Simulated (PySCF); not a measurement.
# CH9FSi3: core binding energies at several levels of theory, part 3 of 4

PySCF 2.14.0. Atoms count from 0. The steps go on from the part before.

## 7. Core-electron binding energies: HF, X2C

Job settings and geometry (Å):

```
{"job": {"kind": "xps", "xc": "HF"}, "charge": 0, "multiplicity": 1}
F     -1.147148    -1.331496     1.589854
Si    -1.127145    -1.312554    -0.037318
C      0.052797     0.020679    -0.593181
Si    -0.478005     1.741200    -0.016721
Si     1.850980    -0.358194    -0.152387
H     -2.515382    -1.033116    -0.504093
H     -0.686384    -2.659148    -0.501275
H     -0.010253     0.023264    -1.700028
H     -1.897474     2.000615    -0.409140
H      0.393115     2.781851    -0.644106
H     -0.358347     1.845258     1.467265
H      2.034703    -0.315607     1.328468
H      2.225662    -1.719404    -0.645734
H      2.757158     0.650184    -0.781795
```

Level: delta-SCF UKS HF, pcX-2 on the ionised atom, pcseg-1 elsewhere, spin-free X2C.

Standard output:

```text
ground state, core basis on atom 0 (F), 158 functions
  cycle   1  E = -1011.03864453  |g| = 5.58e-01
  cycle   2  E = -1011.11244153  |g| = 3.31e-01
  cycle   3  E = -1011.12869853  |g| = 6.08e-02
  cycle   4  E = -1011.13008572  |g| = 9.37e-03
  cycle   5  E = -1011.13012720  |g| = 1.65e-03
  cycle   6  E = -1011.13012888  |g| = 4.07e-04
  E(ground) = -1011.13012888 Eh
hole in F 1s of atom 0
  cycle   1  E = -984.82848597  |g| = 2.56e+00
  cycle   2  E = -985.50677061  |g| = 1.15e+00
  cycle   3  E = -985.71957571  |g| = 7.61e-02
  cycle   4  E = -985.72098092  |g| = 1.67e-02
  cycle   5  E = -985.72115594  |g| = 7.27e-03
  cycle   6  E = -985.72119093  |g| = 2.45e-03
  cycle   7  E = -985.72119511  |g| = 4.97e-04
  E(ion) = -985.72119511 Eh   <S^2> = 0.7606   hole on atom = 1.000   binding energy = 691.412 eV
ground state, core basis on atom 1 (Si), 169 functions
  cycle   1  E = -1011.15066948  |g| = 9.39e-02
  cycle   2  E = -1011.15123351  |g| = 3.99e-02
  cycle   3  E = -1011.15145494  |g| = 1.01e-02
  cycle   4  E = -1011.15147228  |g| = 8.51e-04
  cycle   5  E = -1011.15147266  |g| = 2.98e-04
  E(ground) = -1011.15147266 Eh
hole in Si 1s of atom 1
  cycle   1  E = -942.16341336  |g| = 4.32e+00
  cycle   2  E = -943.09885238  |g| = 1.01e+00
  cycle   3  E = -943.19906511  |g| = 1.23e-01
  cycle   4  E = -943.20324588  |g| = 5.09e-02
  cycle   5  E = -943.20414986  |g| = 8.34e-03
  cycle   6  E = -943.20420969  |g| = 3.31e-03
  cycle   7  E = -943.20422697  |g| = 1.52e-03
  cycle   8  E = -943.20423172  |g| = 7.75e-04
  cycle   9  E = -943.20423294  |g| = 3.64e-04
  E(ion) = -943.20423294 Eh   <S^2> = 0.7541   hole on atom = 1.000   binding energy = 1848.939 eV
hole in Si 2p of atom 1
  cycle   1  E = -1006.87912039  |g| = 1.21e+00
  cycle   2  E = -1007.15727604  |g| = 4.04e-01
  cycle   3  E = -1007.19008437  |g| = 5.76e-02
  cycle   4  E = -1007.19123948  |g| = 2.51e-02
  cycle   5  E = -1007.19154157  |g| = 7.01e-03
  cycle   6  E = -1007.19160243  |g| = 3.40e-03
  cycle   7  E = -1007.19162259  |g| = 1.47e-03
  cycle   8  E = -1007.19162648  |g| = 6.44e-04
  cycle   9  E = -1007.19162710  |g| = 2.37e-04
  E(ion) = -1007.19162710 Eh   <S^2> = 0.7562   hole on atom = 1.002   binding energy = 107.753 eV
  2p3/2 = 107.532 eV   2p1/2 = 108.126 eV
ground state, core basis on atom 2 (C), 158 functions
  cycle   1  E = -1011.07794532  |g| = 3.16e-02
  cycle   2  E = -1011.07811422  |g| = 6.72e-03
  cycle   3  E = -1011.07812645  |g| = 3.59e-03
  cycle   4  E = -1011.07812953  |g| = 6.46e-04
  cycle   5  E = -1011.07812977  |g| = 2.18e-04
  E(ground) = -1011.07812977 Eh
hole in C 1s of atom 2
  cycle   1  E = -999.85102933  |g| = 1.51e+00
  cycle   2  E = -1000.16951922  |g| = 8.67e-01
  cycle   3  E = -1000.43057958  |g| = 1.15e-01
  cycle   4  E = -1000.43616412  |g| = 2.15e-02
  cycle   5  E = -1000.43665217  |g| = 1.41e-02
  cycle   6  E = -1000.43693341  |g| = 7.54e-03
  cycle   7  E = -1000.43706739  |g| = 1.87e-03
  cycle   8  E = -1000.43707488  |g| = 4.83e-04
  E(ion) = -1000.43707488 Eh   <S^2> = 0.7841   hole on atom = 1.000   binding energy = 289.558 eV
ground state, core basis on atom 3 (Si), 169 functions
  cycle   1  E = -1011.14103049  |g| = 7.34e-02
  cycle   2  E = -1011.14125025  |g| = 1.07e-02
  cycle   3  E = -1011.14127207  |g| = 4.90e-03
  cycle   4  E = -1011.14127876  |g| = 8.46e-04
  cycle   5  E = -1011.14127915  |g| = 2.62e-04
  E(ground) = -1011.14127915 Eh
hole in Si 1s of atom 3
  cycle   1  E = -942.19085838  |g| = 4.32e+00
  cycle   2  E = -943.14068940  |g| = 1.01e+00
  cycle   3  E = -943.24163438  |g| = 8.49e-02
  cycle   4  E = -943.24383541  |g| = 1.78e-02
  cycle   5  E = -943.24402592  |g| = 5.65e-03
  cycle   6  E = -943.24406747  |g| = 2.95e-03
  cycle   7  E = -943.24408195  |g| = 1.63e-03
  cycle   8  E = -943.24408955  |g| = 7.28e-04
  cycle   9  E = -943.24409108  |g| = 3.48e-04
  E(ion) = -943.24409108 Eh   <S^2> = 0.7549   hole on atom = 1.000   binding energy = 1847.577 eV
hole in Si 2p of atom 3
  cycle   1  E = -1006.90299804  |g| = 1.20e+00
  cycle   2  E = -1007.19378032  |g| = 3.99e-01
  cycle   3  E = -1007.22442416  |g| = 3.02e-02
  cycle   4  E = -1007.22501065  |g| = 1.14e-02
  cycle   5  E = -1007.22515672  |g| = 5.78e-03
  cycle   6  E = -1007.22522527  |g| = 3.04e-03
  cycle   7  E = -1007.22524555  |g| = 1.50e-03
  cycle   8  E = -1007.22525165  |g| = 5.25e-04
  cycle   9  E = -1007.22525233  |g| = 1.91e-04
  E(ion) = -1007.22525233 Eh   <S^2> = 0.7611   hole on atom = 1.002   binding energy = 106.561 eV
  2p3/2 = 106.364 eV   2p1/2 = 106.958 eV
```

It took 32 s on 1 thread of Intel Xeon Platinum 8259CL at 2.50GHz, shared host; peak memory 0.56 GiB.

The holes in one table. −ε is the ground-state orbital energy:

```csv
hole,stands for,environment,ΔSCF (eV; 2p as the shell's mean),−ε (eV),⟨S²⟩
F1s on F0,F0,fluorine bonded to Si,691.41,715.7,0.761
Si1s on Si1,Si1,"silicon bonded to C, F, 2 H",1848.94,1877.3,0.754
Si2p on Si1,Si1,"silicon bonded to C, F, 2 H",107.73,116.2,0.756
C1s on C2,C2,sp3 CH bonded to 3 Si,289.56,305.5,0.784
Si1s on Si3,"Si3, Si4","silicon bonded to C, 3 H",1847.58,1876.2,0.755
Si2p on Si3,"Si3, Si4","silicon bonded to C, 3 H",106.56,115.3,0.761
```

Each hole run stands for the others of its class of like atoms.

With the spin-orbit splitting: Si1 2p3/2 107.53, 2p1/2 108.13 eV; Si3 2p3/2 106.36, 2p1/2 106.96 eV. The table gives each 2p level as the mean over the whole 2p shell (two parts 2p3/2, one part 2p1/2), which differs a little from the single hole in the log.

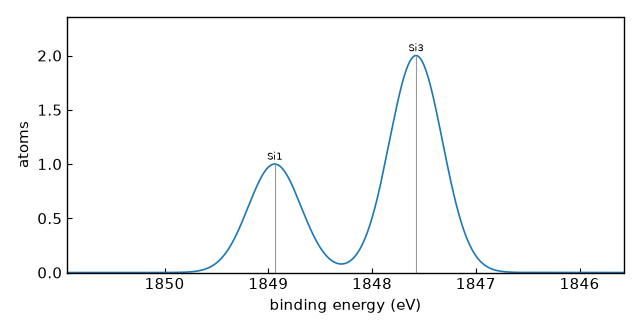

The Si1s photoelectron lines, weighted by the number of atoms. Lines are broadened to a width of 0.60 eV (Gaussian).

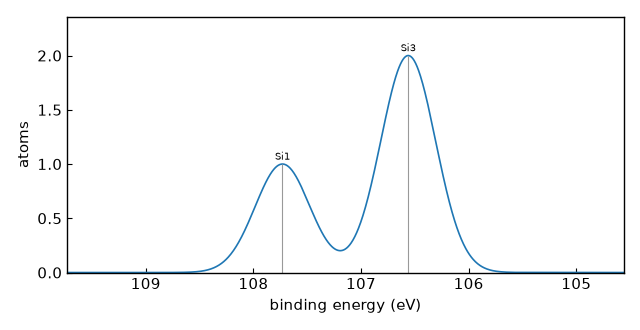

The Si2p photoelectron lines, weighted by the number of atoms. Lines are broadened to a width of 0.60 eV (Gaussian).

## 8. Core holes by ΔSCF: SCAN, X2C

The job, as its differences from that of step 7:

```diff
@@ -1,2 +1,2 @@
-{"job": {"kind": "xps", "xc": "HF"}, "charge": 0, "multiplicity": 1}
+{"job": {"kind": "xps", "basis": "pcX-1"}, "charge": 0, "multiplicity": 1}
 F     -1.147148    -1.331496     1.589854
```

Level: delta-SCF UKS SCAN, pcX-1 on the ionised atom, pcseg-1 elsewhere, spin-free X2C.

Standard output:

```text
ground state, core basis on atom 0 (F), 137 functions
  cycle   1  E = -1013.43642868  |g| = 7.23e-01
  cycle   2  E = -1013.25923172  |g| = 1.26e+00
  cycle   3  E = -1013.52746098  |g| = 1.10e-01
  cycle   4  E = -1013.52924969  |g| = 5.94e-02
  cycle   5  E = -1013.53002876  |g| = 1.26e-02
  cycle   6  E = -1013.53007479  |g| = 4.34e-03
  cycle   7  E = -1013.53008117  |g| = 6.60e-04
  cycle   8  E = -1013.53008022  |g| = 1.87e-04
  E(ground) = -1013.62475674 Eh
hole in F 1s of atom 0
  cycle   1  E = -987.19918157  |g| = 2.57e+00
  cycle   2  E = -987.20816013  |g| = 2.05e+00
  cycle   3  E = -988.05500813  |g| = 2.66e-01
  cycle   4  E = -988.06786841  |g| = 1.24e-01
  cycle   5  E = -988.07679511  |g| = 3.64e-02
  cycle   6  E = -988.07748788  |g| = 9.44e-03
  cycle   7  E = -988.07754647  |g| = 1.74e-03
  cycle   8  E = -988.07754765  |g| = 4.64e-04
  E(ion) = -988.17856811 Eh   <S^2> = 0.7561   hole on atom = 1.000   binding energy = 692.426 eV
ground state, core basis on atom 1 (Si), 149 functions
  cycle   1  E = -1013.63160944  |g| = 1.84e-01
  cycle   2  E = -1013.63164621  |g| = 4.20e-02
  cycle   3  E = -1013.63152447  |g| = 4.24e-02
  cycle   4  E = -1013.63177645  |g| = 1.19e-02
  cycle   5  E = -1013.63179847  |g| = 6.68e-04
  cycle   6  E = -1013.63179932  |g| = 2.11e-04
  E(ground) = -1013.68184121 Eh
hole in Si 1s of atom 1
  cycle   1  E = -944.65998128  |g| = 4.35e+00
  cycle   2  E = -943.98118325  |g| = 2.32e+00
  cycle   3  E = -944.98318628  |g| = 1.01e+00
  cycle   4  E = -945.68717510  |g| = 2.13e-01
  cycle   5  E = -945.69645917  |g| = 1.92e-01
  cycle   6  E = -945.70911665  |g| = 5.00e-02
  cycle   7  E = -945.71013048  |g| = 9.17e-03
  cycle   8  E = -945.71017859  |g| = 2.41e-03
  cycle   9  E = -945.71018007  |g| = 1.34e-03
  cycle  10  E = -945.71018133  |g| = 3.38e-04
  E(ion) = -945.76972917 Eh   <S^2> = 0.7521   hole on atom = 1.000   binding energy = 1847.983 eV
hole in Si 2p of atom 1
  cycle   1  E = -1009.31787463  |g| = 1.23e+00
  cycle   2  E = -1009.13575597  |g| = 1.13e+00
  cycle   3  E = -1009.57472401  |g| = 3.42e-01
  cycle   4  E = -1009.62725443  |g| = 1.43e-01
  cycle   5  E = -1009.63271749  |g| = 5.19e-02
  cycle   6  E = -1009.63402389  |g| = 1.29e-02
  cycle   7  E = -1009.63410276  |g| = 6.10e-03
  cycle   8  E = -1009.63412313  |g| = 1.26e-03
  cycle   9  E = -1009.63412359  |g| = 1.22e-04
  E(ion) = -1009.69709734 Eh   <S^2> = 0.7513   hole on atom = 1.002   binding energy = 108.430 eV
  2p3/2 = 108.152 eV   2p1/2 = 108.778 eV
ground state, core basis on atom 2 (C), 137 functions
  cycle   1  E = -1013.53130913  |g| = 5.09e-02
  cycle   2  E = -1013.53086816  |g| = 6.77e-02
  cycle   3  E = -1013.53187877  |g| = 1.08e-02
  cycle   4  E = -1013.53190217  |g| = 2.80e-03
  cycle   5  E = -1013.53190513  |g| = 7.61e-04
  cycle   6  E = -1013.53190642  |g| = 2.99e-04
  E(ground) = -1013.62344917 Eh
hole in C 1s of atom 2
  cycle   1  E = -1002.28253907  |g| = 1.52e+00
  cycle   2  E = -1001.32499018  |g| = 1.96e+00
  cycle   3  E = -1002.80869683  |g| = 3.93e-01
  cycle   4  E = -1002.86486245  |g| = 1.90e-01
  cycle   5  E = -1002.87496065  |g| = 8.30e-02
  cycle   6  E = -1002.87738626  |g| = 6.70e-03
  cycle   7  E = -1002.87741488  |g| = 2.52e-03
  cycle   8  E = -1002.87742133  |g| = 7.72e-04
  cycle   9  E = -1002.87742110  |g| = 2.17e-04
  E(ion) = -1002.96693798 Eh   <S^2> = 0.7680   hole on atom = 1.000   binding energy = 289.978 eV
ground state, core basis on atom 3 (Si), 149 functions
  cycle   1  E = -1013.63060242  |g| = 1.84e-01
  cycle   2  E = -1013.63007983  |g| = 6.30e-02
  cycle   3  E = -1013.62950672  |g| = 7.41e-02
  cycle   4  E = -1013.63104117  |g| = 7.91e-03
  cycle   5  E = -1013.63104835  |g| = 3.36e-03
  cycle   6  E = -1013.63105098  |g| = 1.46e-04
  E(ground) = -1013.68012992 Eh
hole in Si 1s of atom 3
  cycle   1  E = -944.69656209  |g| = 4.35e+00
  cycle   2  E = -944.92513485  |g| = 2.04e+00
  cycle   3  E = -945.51228226  |g| = 6.23e-01
  cycle   4  E = -945.72845832  |g| = 2.04e-01
  cycle   5  E = -945.75461354  |g| = 5.31e-02
  cycle   6  E = -945.75554192  |g| = 3.58e-02
  cycle   7  E = -945.75625677  |g| = 7.48e-03
  cycle   8  E = -945.75628022  |g| = 3.83e-03
  cycle   9  E = -945.75628393  |g| = 1.17e-03
  cycle  10  E = -945.75628546  |g| = 1.28e-04
  E(ion) = -945.81413590 Eh   <S^2> = 0.7523   hole on atom = 1.000   binding energy = 1846.728 eV
hole in Si 2p of atom 3
  cycle   1  E = -1009.35254490  |g| = 1.23e+00
  cycle   2  E = -1009.28122811  |g| = 1.03e+00
  cycle   3  E = -1009.65245837  |g| = 1.89e-01
  cycle   4  E = -1009.67497320  |g| = 6.57e-02
  cycle   5  E = -1009.67707137  |g| = 3.31e-02
  cycle   6  E = -1009.67771926  |g| = 6.53e-03
  cycle   7  E = -1009.67773847  |g| = 2.70e-03
  cycle   8  E = -1009.67774086  |g| = 1.20e-03
  cycle   9  E = -1009.67774082  |g| = 1.53e-04
  E(ion) = -1009.73878224 Eh   <S^2> = 0.7520   hole on atom = 1.002   binding energy = 107.250 eV
  2p3/2 = 107.035 eV   2p1/2 = 107.655 eV
```

It took 39 s on 1 thread of Intel Xeon Platinum 8259CL at 2.50GHz, shared host; peak memory 0.47 GiB.

The holes in one table. −ε is the ground-state orbital energy:

```csv
hole,stands for,environment,ΔSCF (eV; 2p as the shell's mean),−ε (eV),⟨S²⟩
F1s on F0,F0,fluorine bonded to Si,692.43,666.0,0.756
Si1s on Si1,Si1,"silicon bonded to C, F, 2 H",1847.98,1794.6,0.752
Si2p on Si1,Si1,"silicon bonded to C, F, 2 H",108.36,97.4,0.751
C1s on C2,C2,sp3 CH bonded to 3 Si,289.98,273.7,0.768
Si1s on Si3,"Si3, Si4","silicon bonded to C, 3 H",1846.73,1793.6,0.752
Si2p on Si3,"Si3, Si4","silicon bonded to C, 3 H",107.24,96.5,0.752
```

Each hole run stands for the others of its class of like atoms.

With the spin-orbit splitting: Si1 2p3/2 108.15, 2p1/2 108.78 eV; Si3 2p3/2 107.04, 2p1/2 107.66 eV. The table gives each 2p level as the mean over the whole 2p shell (two parts 2p3/2, one part 2p1/2), which differs a little from the single hole in the log.

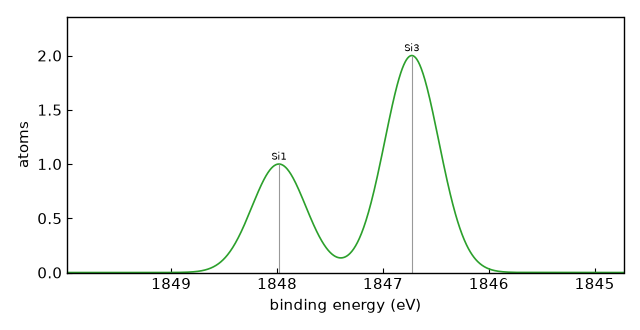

The Si1s photoelectron lines, weighted by the number of atoms. Lines are broadened to a width of 0.60 eV (Gaussian).

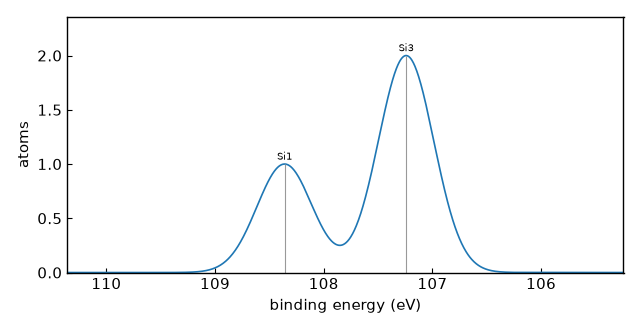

The Si2p photoelectron lines, weighted by the number of atoms. Lines are broadened to a width of 0.60 eV (Gaussian).

[end of part 3 of 4]
